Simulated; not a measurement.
# Nudged elastic band, with input and output: C2H6AlFO2 (part 2 of 2)

Continued. System: C2H6AlFO2. Method: RKS CAM-B3LYP-D4/def2-SVP. It belongs to a series of runs on one base structure; here: band between the two ends.

Geometry of the input (Å):
```
C  0.9680  -0.0189  1.2905
O  0.2975  -0.1556  0.0460
C  -1.0609  -0.6945  -0.0157
F  -1.7563  -0.0859  0.9856
O  -1.4501  -0.3576  -1.2215
Al -0.0475  0.6854  -1.7224
H  1.1143  -1.0113  1.7427
H  0.3874  0.6212  1.9681
H  1.9451  0.4343  1.0850
H  -1.0332  -1.7755  0.2184
H  0.9084  0.0568  -2.8091
H  -0.1957  2.2462  -1.5337
```

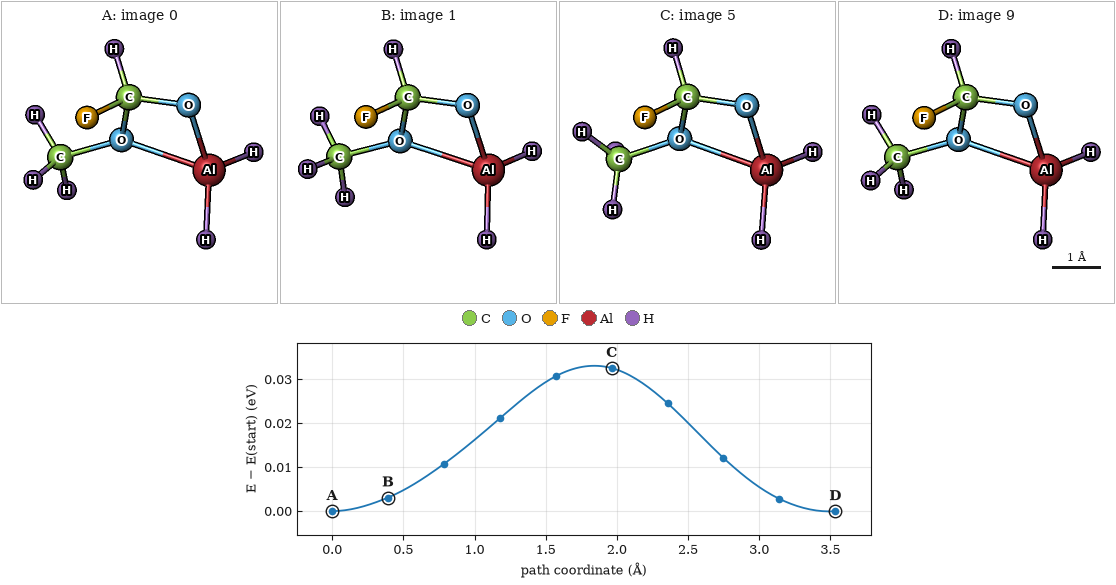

Figure 1. Images of the last band (counted from 0; ball-and-stick, seen at a tilt) above the energy along the path; the line is a cubic interpolation that uses the forces. The highest image is number 5, 0.033 eV above the start and 0.033 eV above the end; start and end have the same energy. The path is 3.53 Å long. The band converged in 18 iterations.

```
Total energy: -15569.25719078 eV, -572.1596485396 hartree
Atom 0 at     0.977588    -0.031951     1.275692 Å, force     0.000779     0.000519     0.003514 eV/Å
Atom 1 at     0.304500    -0.197613     0.032603 Å, force    -0.002110    -0.008336    -0.000732 eV/Å
Atom 2 at    -1.069863    -0.712407    -0.039503 Å, force     0.002163     0.005840     0.010142 eV/Å
Atom 3 at    -1.745029    -0.132580     0.992158 Å, force     0.000730    -0.002833    -0.001455 eV/Å
Atom 4 at    -1.460190    -0.322541    -1.226691 Å, force     0.003707     0.004306    -0.003606 eV/Å
Atom 5 at    -0.040370     0.717165    -1.690865 Å, force    -0.003631     0.000143    -0.002921 eV/Å
Atom 6 at     1.973369    -0.488762     1.201957 Å, force     0.000336     0.004607    -0.001942 eV/Å
Atom 7 at     0.398533    -0.520512     2.068924 Å, force     0.002004    -0.003080    -0.001071 eV/Å
Atom 8 at     1.068522     1.037787     1.509487 Å, force    -0.004847     0.000923     0.001044 eV/Å
Atom 9 at    -1.057139    -1.801462     0.151819 Å, force    -0.001111    -0.000135    -0.002184 eV/Å
Atom 10 at     0.879962     0.129229    -2.829368 Å, force    -0.001255    -0.001716    -0.000350 eV/Å
Atom 11 at    -0.152782     2.268250    -1.412315 Å, force     0.003234    -0.000236    -0.000439 eV/Å
Dipole moment:     0.479737    -0.262238     0.594986 e Å
this run last wrote the band of iteration 18 to [file]
```

## The last band as extended XYZ (Å, eV, eV/Å)
```
12
Properties=species:S:1:pos:R:3:forces:R:3 image=0 energy=-15569.28963
C     0.9680   -0.0189    1.2905    0.0043   0.0032   0.0022
O     0.2975   -0.1556    0.0460   -0.0048  -0.0044   0.0093
C    -1.0609   -0.6945   -0.0157    0.0060  -0.0005  -0.0064
F    -1.7563   -0.0859    0.9856   -0.0001   0.0020   0.0022
O    -1.4501   -0.3576   -1.2215    0.0021   0.0009  -0.0006
Al   -0.0475    0.6854   -1.7224   -0.0013   0.0005  -0.0001
H     1.1143   -1.0113    1.7427   -0.0021   0.0101  -0.0014
H     0.3874    0.6212    1.9681    0.0071  -0.0064  -0.0042
H     1.9451    0.4343    1.0850   -0.0091  -0.0050   0.0013
H    -1.0332   -1.7755    0.2184   -0.0004   0.0000  -0.0014
H     0.9084    0.0568   -2.8091   -0.0010   0.0002  -0.0005
H    -0.1957    2.2462   -1.5337   -0.0007  -0.0007  -0.0004
12
Properties=species:S:1:pos:R:3:forces:R:3 image=1 energy=-15569.28654
C     0.9684   -0.0434    1.2977   -0.0012   0.0001  -0.0023
O     0.2784   -0.1257    0.0596    0.0030   0.0017  -0.0001
C    -1.0774   -0.6664   -0.0169   -0.0037  -0.0017   0.0030
F    -1.7840   -0.0621    0.9790    0.0017  -0.0025  -0.0023
O    -1.4540   -0.3252   -1.2256    0.0007  -0.0002  -0.0012
Al   -0.0306    0.6884   -1.7266    0.0012   0.0008   0.0006
H     1.2924   -1.0459    1.6148   -0.0064  -0.0015   0.0038
H     0.3153    0.4028    2.0590    0.0015   0.0075  -0.0002
H     1.8474    0.5926    1.1407    0.0048  -0.0052  -0.0019
H    -1.0531   -1.7484    0.2135    0.0024  -0.0009  -0.0009
H     0.9283    0.0231   -2.7891   -0.0001   0.0013   0.0001
H    -0.1539    2.2548   -1.5722   -0.0038   0.0008   0.0014
12
Properties=species:S:1:pos:R:3:forces:R:3 image=2 energy=-15569.27888
C     0.9696   -0.0598    1.2976   -0.0089  -0.0009  -0.0092
O     0.2720   -0.1231    0.0614    0.0037   0.0143   0.0068
C    -1.0841   -0.6630   -0.0272   -0.0087  -0.0021   0.0171
F    -1.7947   -0.0704    0.9733    0.0041  -0.0105  -0.0079
O    -1.4550   -0.3056   -1.2327   -0.0014   0.0039  -0.0138
Al   -0.0236    0.7035   -1.7201    0.0204  -0.0032   0.0275
H     1.4907   -1.0096    1.4881   -0.0085  -0.0056   0.0076
H     0.2591    0.1569    2.1056    0.0045   0.0112  -0.0020
H     1.7003    0.7549    1.2260    0.0080  -0.0100  -0.0069
H    -1.0636   -1.7477    0.1893    0.0046  -0.0024  -0.0017
H     0.9347    0.0394   -2.7839   -0.0069   0.0046  -0.0075
H    -0.1283    2.2691   -1.5435   -0.0108   0.0007  -0.0101
12
Properties=species:S:1:pos:R:3:forces:R:3 image=3 energy=-15569.26851
C     0.9776   -0.0614    1.2918    0.0042   0.0042   0.0008
O     0.2730   -0.1185    0.0590   -0.0067  -0.0007  -0.0020
C    -1.0722   -0.6898   -0.0406   -0.0034   0.0021   0.0151
F    -1.7914   -0.1443    0.9798    0.0014  -0.0099  -0.0054
O    -1.4553   -0.3066   -1.2335    0.0030   0.0012  -0.0095
Al   -0.0409    0.7373   -1.7004    0.0047   0.0028   0.0084
H     1.7010   -0.8872    1.3532   -0.0108  -0.0095   0.0063
H     0.2589   -0.1166    2.1191   -0.0012   0.0137   0.0030
H     1.5046    0.9000    1.3403    0.0119  -0.0072  -0.0081
H    -1.0237   -1.7792    0.1446    0.0060  -0.0018  -0.0038
H     0.9181    0.1140   -2.7883   -0.0017   0.0026  -0.0011
H    -0.1727    2.2968   -1.4911   -0.0074   0.0023  -0.0036
12
Properties=species:S:1:pos:R:3:forces:R:3 image=4 energy=-15569.25892
C     0.9862   -0.0553    1.2797   -0.0035   0.0050  -0.0093
O     0.2883   -0.1557    0.0439    0.0088   0.0104  -0.0016
C    -1.0671   -0.7103   -0.0451   -0.0084  -0.0072  -0.0025
F    -1.7656   -0.1722    0.9933    0.0022  -0.0042  -0.0034
O    -1.4618   -0.3071   -1.2271   -0.0010   0.0021   0.0071
Al   -0.0533    0.7498   -1.6842   -0.0027  -0.0026  -0.0048
H     1.8714   -0.7057    1.2567   -0.0040  -0.0087   0.0055
H     0.3157   -0.3502    2.0959   -0.0039   0.0063   0.0068
H     1.2908    0.9888    1.4320    0.0080  -0.0023  -0.0037
H    -1.0263   -1.8025    0.1234    0.0035  -0.0014  -0.0003
H     0.8817    0.1630   -2.8119    0.0024   0.0015   0.0024
H    -0.1830    2.3020   -1.4226   -0.0015   0.0012   0.0039
12
Properties=species:S:1:pos:R:3:forces:R:3 image=5 energy=-15569.25706
C     0.9776   -0.0320    1.2757    0.0008   0.0005   0.0035
O     0.3045   -0.1976    0.0326   -0.0021  -0.0083  -0.0007
C    -1.0699   -0.7124   -0.0395    0.0022   0.0058   0.0101
F    -1.7450   -0.1326    0.9922    0.0007  -0.0028  -0.0015
O    -1.4602   -0.3225   -1.2267    0.0037   0.0043  -0.0036
Al   -0.0404    0.7172   -1.6909   -0.0036   0.0001  -0.0029
H     1.9734   -0.4888    1.2020    0.0003   0.0046  -0.0019
H     0.3985   -0.5205    2.0689    0.0020  -0.0031  -0.0011
H     1.0685    1.0378    1.5095   -0.0048   0.0009   0.0010
H    -1.0571   -1.8015    0.1518   -0.0011  -0.0001  -0.0022
H     0.8800    0.1292   -2.8294   -0.0013  -0.0017  -0.0003
H    -0.1528    2.2683   -1.4123    0.0032  -0.0002  -0.0004
12
Properties=species:S:1:pos:R:3:forces:R:3 image=6 energy=-15569.26506
C     0.9705   -0.0335    1.2740   -0.0004   0.0001  -0.0028
O     0.3082   -0.2306    0.0300   -0.0025  -0.0040   0.0005
C    -1.0906   -0.6752   -0.0214    0.0033   0.0020   0.0042
F    -1.7289   -0.0347    0.9979    0.0028   0.0055  -0.0017
O    -1.4704   -0.2993   -1.2169   -0.0033   0.0008  -0.0002
Al   -0.0150    0.6759   -1.7069   -0.0016   0.0006  -0.0062
H     2.0244   -0.3099    1.1435    0.0047   0.0141  -0.0030
H     0.5127   -0.6772    2.0359    0.0090  -0.0129  -0.0021
H     0.8889    1.0154    1.5910   -0.0146  -0.0016   0.0075
H    -1.1293   -1.7583    0.1993   -0.0053   0.0026   0.0006
H     0.8742    0.0383   -2.8430    0.0013  -0.0048   0.0003
H    -0.0676    2.2338   -1.4493    0.0064  -0.0024   0.0029
12
Properties=species:S:1:pos:R:3:forces:R:3 image=7 energy=-15569.27753
C     0.9672   -0.0491    1.2734   -0.0018  -0.0004  -0.0019
O     0.3035   -0.2447    0.0309    0.0011  -0.0006   0.0012
C    -1.1104   -0.6320   -0.0054   -0.0054   0.0023   0.0066
F    -1.7178    0.0597    1.0000    0.0029   0.0041  -0.0041
O    -1.4811   -0.2699   -1.2086    0.0014   0.0034  -0.0006
Al    0.0038    0.6467   -1.7215    0.0004  -0.0033  -0.0012
H     2.0446   -0.1369    1.0876    0.0017   0.0148  -0.0042
H     0.6551   -0.8298    1.9804    0.0115  -0.0126  -0.0037
H     0.7308    0.9393    1.6905   -0.0133  -0.0054   0.0086
H    -1.1935   -1.7069    0.2421   -0.0033   0.0027   0.0015
H     0.8688   -0.0410   -2.8469    0.0004  -0.0036  -0.0004
H     0.0061    2.2092   -1.4887    0.0044  -0.0014  -0.0018
12
Properties=species:S:1:pos:R:3:forces:R:3 image=8 energy=-15569.28684
C     0.9683   -0.0617    1.2776   -0.0002  -0.0008  -0.0003
O     0.2918   -0.2319    0.0395    0.0021   0.0026  -0.0005
C    -1.1281   -0.5891    0.0122   -0.0039   0.0020   0.0001
F    -1.7209    0.1410    0.9988    0.0002   0.0019  -0.0005
O    -1.4902   -0.2478   -1.2003   -0.0006   0.0007   0.0002
Al    0.0164    0.6157   -1.7396    0.0011  -0.0022   0.0018
H     2.0361    0.0431    1.0518   -0.0005   0.0073  -0.0014
H     0.8156   -0.9522    1.9040    0.0064  -0.0057  -0.0029
H     0.5994    0.8294    1.8027   -0.0057  -0.0046   0.0049
H    -1.2367   -1.6554    0.2859   -0.0012   0.0011   0.0014
H     0.8683   -0.1310   -2.8374    0.0004  -0.0019   0.0002
H     0.0573    2.1845   -1.5612    0.0019  -0.0004  -0.0030
12
Properties=species:S:1:pos:R:3:forces:R:3 image=9 energy=-15569.28966
C     0.9672   -0.0635    1.2889    0.0017  -0.0028   0.0045
O     0.2771   -0.1943    0.0546   -0.0002   0.0044  -0.0039
C    -1.1400   -0.5538    0.0251   -0.0035  -0.0036  -0.0083
F    -1.7425    0.1996    0.9875   -0.0017   0.0008   0.0050
O    -1.4917   -0.2421   -1.1990    0.0070   0.0026   0.0009
Al    0.0288    0.5817   -1.7605   -0.0022  -0.0028   0.0062
H     1.9958    0.2352    1.0552   -0.0040  -0.0009   0.0025
H     0.9786   -1.0323    1.8103   -0.0002   0.0089  -0.0010
H     0.4844    0.6962    1.9182    0.0049  -0.0067  -0.0050
H    -1.2518   -1.6133    0.3238   -0.0010   0.0007   0.0015
H     0.8861   -0.2255   -2.8105    0.0002   0.0003  -0.0011
H     0.0852    2.1566   -1.6596   -0.0010  -0.0009  -0.0013
```

## Results in brief

```json
{"quantity": "outcome", "value": "converged"}
{"quantity": "highest image above the start", "value": "0.033 eV"}
{"quantity": "highest image above the end", "value": "0.033 eV"}
{"quantity": "hardware", "value": "2 threads of Arm Neoverse V1, 24 GiB of memory available, shared host"}
{"quantity": "wall time", "value": "10 min (CPU time 20 min)"}
{"quantity": "peak memory", "value": "0.35 GiB"}
```

## Remarks

Whether the highest image is a saddle point, and of what order, was not checked.
